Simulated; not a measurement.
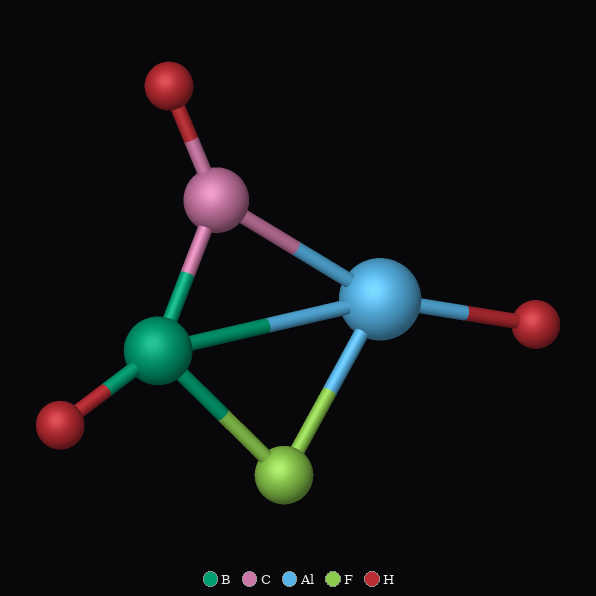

The computed structure is the end point of a PBE0-D4/def2-TZVP optimisation. No frequency run is at hand to confirm it as a minimum. Properties computed with RKS PBE0-D4/def2-TZVPP.

Computed properties:

The species is CH₃AlBF.
- HOMO energy (Kohn–Sham orbital): −6.70 eV
- LUMO energy (Kohn–Sham orbital): −1.08 eV
- HOMO–LUMO gap: 5.61 eV
- dispersion correction: −9.5 kJ/mol

The PBE0-D4/def2-TZVPP run behind this (7 atoms in its input) took 2 s (wall time) on 2 threads of Arm Neoverse V2. The host was shared, so the time is rough. The program was a development build.
